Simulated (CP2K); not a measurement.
Consider hydroxycyclopropane at its PBE geometry (Å).

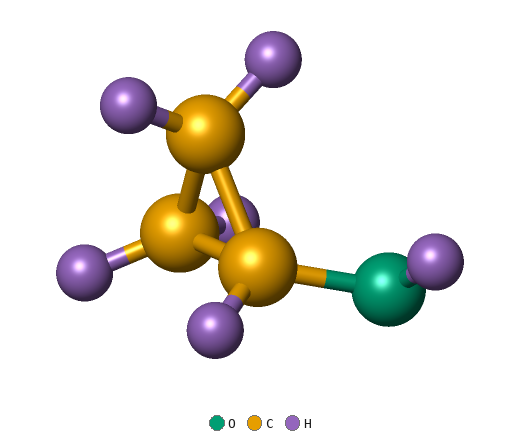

The molecule (oxygen teal, carbon orange, hydrogen purple).

```xyz
10

O     1.2735   -0.9769   -0.6759
C     0.3913   -0.4378    0.2959
C    -1.0284   -0.2564   -0.1426
C    -0.1509    0.9608    0.1140
H     2.1516   -0.5867   -0.5233
H     0.5698   -0.7892    1.3163
H    -1.8243   -0.4930    0.5613
H    -1.2408   -0.4967   -1.1830
H     0.1932    1.5083   -0.7622
H    -0.3351    1.5677    0.9995
```

Method: CP2K XAS_TDP, all-electron GAPW, PBEh(45%), aug-cc-pVDZ, TDA, GW2X-corrected core level, no relativity.

**Question.** Where do the C K-edge lines lie, and how strong are they?

Leading lines: C2 291.09 eV and C3 290.06 eV. The leading line of an atom is its first one with 35 % of the strongest within 2.5 eV of its lowest line over the strength cut. Core ionisation energies at this level: C2 293.34 and C3 291.90 eV.

The first six lines of each atom computed with a strength over 0.0015:

```tsv
atom	energy (eV)	states	strength, one atom	above the computed threshold
C2 (bonded to 2 C, O and H)	291.09	1	0.0186	
	291.91	1	0.0077	
	292.19	1	0.0095	
	292.49	1	0.0086	
	292.54	1	0.0229	
	292.75	1	0.0125	
C3 (bonded to 2 C and 2 H)	290.06	1	0.0081	
	290.44	1	0.0105	
	290.60	1	0.0116	
	291.00	1	0.0032	
	291.30	1	0.0119	
	291.54	1	0.0170
```

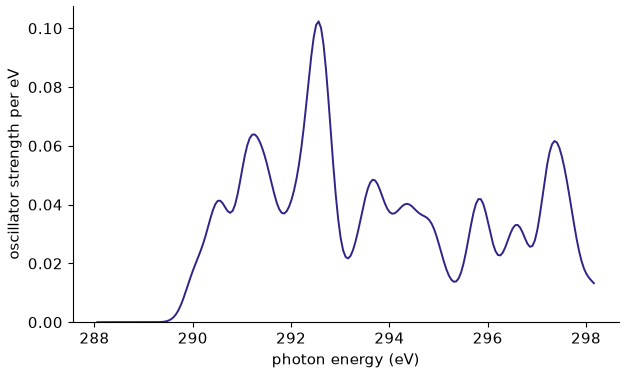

All atoms added, broadened by 0.5 eV.

Lines are vertical, at one geometry, with no vibrational structure. GW2X ionisation energies and lines can be off by 1 to 2 eV either way, and a good line position may hide errors that cancel. Atoms with the same bonds but other surroundings in this conformer are left out. These values hold no scalar relativity, about 0.1 eV for C 1s. Rydberg lines, and the discretised continuum above threshold, depend on the basis and the box.

Cost of the run (CP2K, core-level spectrum, PBEh(45%), all-electron, C3H6O, 10 atoms, basis aug-cc-pVDZ): 19 s of wall time on 2 threads of Arm Neoverse V1, shared host.

[Banner, clock and machine lines of the logs are left out without a mark of their own.]

[Logs are printed without paths, hosts, clocks, repeated set-up lines and the standing remarks that a program may print on its own settings, such as how far it seeks lower states.]

[Hosts, paths, dates, database ids (printed as entryN), source tags and the programs' standing remarks are cut or masked in the printed files.]
